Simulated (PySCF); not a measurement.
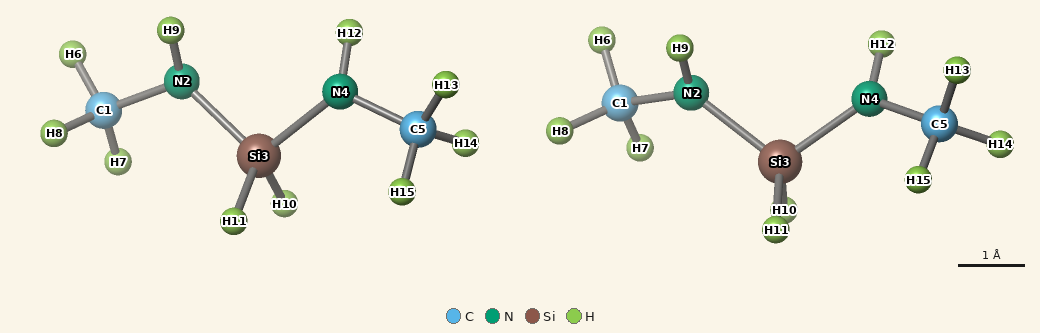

Two geometries of C2H10N2Si, drawn at one scale. One is the start of a relaxation, the other its converged end. Style: ball-and-stick. Shown at a tilt.

Level of theory: PBE0-D3(BJ)/def2-SVP geometry optimisation, gas phase in PySCF. 

### Which geometry has the lower energy?

The right one is the relaxed one. The start comes from GFN2-xTB. Its atoms were then displaced at random by about 0.01 Å. The largest move after the best rigid fit is that of H12, 0.54 Å. By element the largest moves are H 0.54 Å, N 0.38 Å, C 0.12 Å, Si 0.09 Å. Near-neighbour distances that change, for instance: Si3–N4 1.763 → 1.725 Å, Si3–H10 1.466 → 1.503 Å, C1–H7 1.065 → 1.101 Å, N4–C5 1.408 → 1.440 Å. Bond angles that change, for instance: C1–N2–Si3 120.0° → 126.8°, Si3–N4–C5 121.5° → 126.8°, N2–Si3–N4 104.1° → 108.1°. Among other motions, groups turn about Si3–N4 by about 25°, N2–Si3 by about 25°. The energy falls by 6.91 kcal/mol in 11 geometry steps. The run took 59 s on 1 thread of Intel(R) Xeon(R) Platinum 8488C (shared host).
